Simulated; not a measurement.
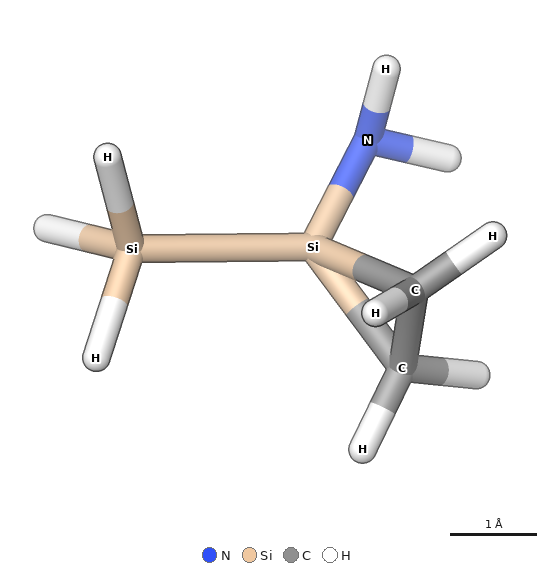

Starting structure of C₂H₉NSi₂ (coarse preliminary run). A stick model, seen at a tilt.

The start comes from a force field.

All numbers below come from RKS PBE-D4/def2-SVP.

The input:
```yaml
crystal:
  periodic: [false, false, false]
  atoms:
    - {symbol: N, position_ang: [-1.250300, 1.478200, 0.378100]}
    - {symbol: Si, position_ang: [-0.349700, 0.132400, 0.297600]}
    - {symbol: Si, position_ang: [1.333300, -0.258800, 1.708400]}
    - {symbol: C, position_ang: [-0.796600, -1.071400, -0.948400]}
    - {symbol: C, position_ang: [0.132600, -0.131100, -1.510200]}
    - {symbol: H, position_ang: [-0.790400, 2.344700, 0.006600]}
    - {symbol: H, position_ang: [-2.086000, 1.426400, -0.232900]}
    - {symbol: H, position_ang: [2.484500, 0.766900, 1.541000]}
    - {symbol: H, position_ang: [1.967100, -1.585100, 1.521200]}
    - {symbol: H, position_ang: [0.925100, -0.214200, 3.165900]}
    - {symbol: H, position_ang: [-1.902100, -1.013300, -1.280900]}
    - {symbol: H, position_ang: [-0.538400, -2.100800, -0.770000]}
    - {symbol: H, position_ang: [-0.255400, 0.663400, -2.200100]}
    - {symbol: H, position_ang: [1.113500, -0.466500, -1.647300]}
basis:
  gaussian: {orbitals: def2-SVP}
hamiltonian: {xc: pbe, dispersion: d4}
relax: {f_tol: 0.03, max_steps: 200}
```

Launched with:
```bash
dft run in.yaml --threads 4 --pin off --events-out ev --progress --plain --max-ram 10444MiB
```

Question: Predict the outcome.

Answer: Over 10 accepted moves (11 points after the start) the energy falls by 1.081 eV. The largest force component goes from 4.7 to 0.016 eV/Å. The line search rejected the trial step at point 7 of the run, counted from 0. The atom that moves furthest after the best rigid fit is H7 (0.52 Å). Largest moves by element: H 0.52 Å, Si 0.33 Å, C 0.24 Å, N 0.21 Å. Among the contacts that change: N1–Si2 1.621 → 1.743 Å, C4–C5 1.436 → 1.544 Å, Si2–Si3 2.231 → 2.326 Å, Si2–C4 1.789 → 1.880 Å. Bond angles that change, for instance: N1–Si2–C5 107.8° → 122.2°, H6–N1–H7 100.7° → 111.0°, Si2–N1–H7 112.2° → 118.8°. Among other motions, torsion angles change about Si2–Si3 by about 25°. Cost: 20 s on 4 threads of Arm Neoverse V1 (shared host).

Final geometry:

```xyz
14

N    -1.2061    1.6778    0.3967
Si   -0.1734    0.3075    0.0875
Si    1.3799   -0.1975    1.7435
C    -0.8693   -1.1140   -0.9273
C     0.2100   -0.2911   -1.6642
H    -0.8923    2.6197    0.1510
H    -2.2130    1.5784    0.2514
H     2.3391    0.9438    1.9729
H     2.1782   -1.3987    1.3009
H     0.7215   -0.5154    3.0616
H    -1.9034   -1.0213   -1.3050
H    -0.6172   -2.1539   -0.6574
H    -0.1370    0.3297   -2.5091
H     1.1702   -0.7943   -1.8735
```

After the run, drawn alike:

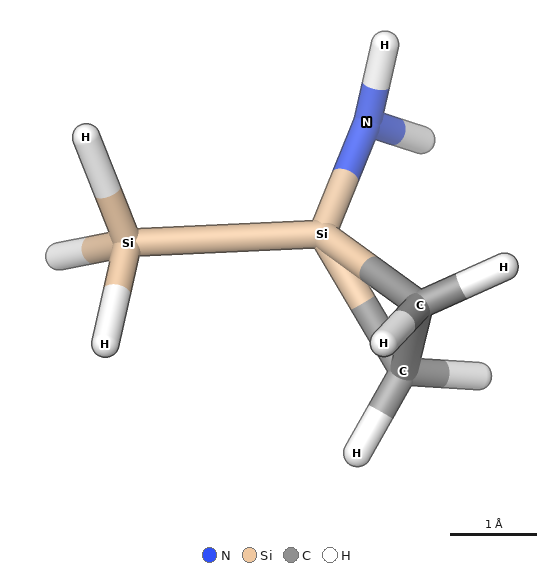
